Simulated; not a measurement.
## CHCl$_{3}$W: single-point calculation

- system: CHCl$_{3}$W (W(CH)Cl3)
- method: RKS CAM-B3LYP-d3bjatm/def2-mTZVPP

The geometry comes from this level: PBE-D4/def2-SVP.

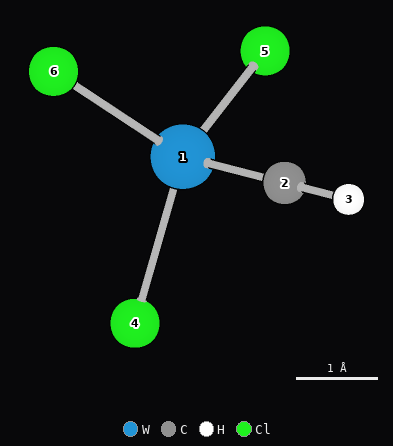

The input geometry (ball-and-stick view, seen at a tilt; atoms are numbered from 1 in the order of the input). Sticks mark near contacts.

Input file
```yaml
crystal:
  periodic: [true, true, true]
  atoms:
    - {symbol: W, position_ang: [-0.006704, -0.003262, -0.495391]}
    - {symbol: C, position_ang: [0.017132, 0.008234, 1.257345]}
    - {symbol: H, position_ang: [0.032194, 0.015523, 2.357707]}
    - {symbol: Cl, position_ang: [2.201925, -0.001738, -1.070106]}
    - {symbol: Cl, position_ang: [-1.126844, 1.909830, -1.037301]}
    - {symbol: Cl, position_ang: [-1.117703, -1.928578, -1.012264]}
basis:
  gaussian: {orbitals: def2-mTZVPP, fitting: {mean_field: cc-pVTZ-jkfit}}
hamiltonian: {xc: {name: CAM-B3LYP}, dispersion: d3bjatm}
output: {forces: true}
```

Launched with:
```bash
dft run in.yaml --threads 4 --pin off --events-out ev --progress --plain --max-ram 3916MiB
```

What the program printed
```
Error: YAML parse error: error: line 2 column 3: crystal: missing field `lattice` (a structure is typed as `lattice` and `atoms`, a molecule's as `atoms` in Å alone, or read from a run's directory, `checkpoint`)
 --> <input>:2:3
  |
1 | crystal:
2 |   periodic: [true, true, true]
  |   ^ crystal: missing field `lattice` (a structure is typed as `lattice` and `atoms`, a molecule's as `atoms` in Å alone, or read from a run's directory, `checkpoint`)
3 |   atoms:
4 |     - {symbol: W, position_ang: [-0.006704, -0.003262, -0.495391]}
  |
```

What the run reported

| quantity | value |
| --- | --- |
| outcome | refused by the program |
| hardware | 4 threads of Arm Neoverse V2, 23 GiB of memory available, shared host |

Diagnosis

This input holds a deliberate fault: periodic. The program refused the input: “YAML parse error: error: line 2 column 3: crystal: missing field `lattice` (a structure is typed as `lattice` and `atoms`, a molecule's as `atoms` in Å alone, or read from a run's directory, `checkpoint`) --> <input>:2:3 | 1 | crystal: 2 | periodic: [true, true, true] | ^ crystal: missing field `lattice` (a structure …”

Time and hardware: the run behind this (6 atoms in its input) lasted 0.05 s of wall time on 4 threads of Arm Neoverse V2. The machine was shared with other jobs. The program was a development build.
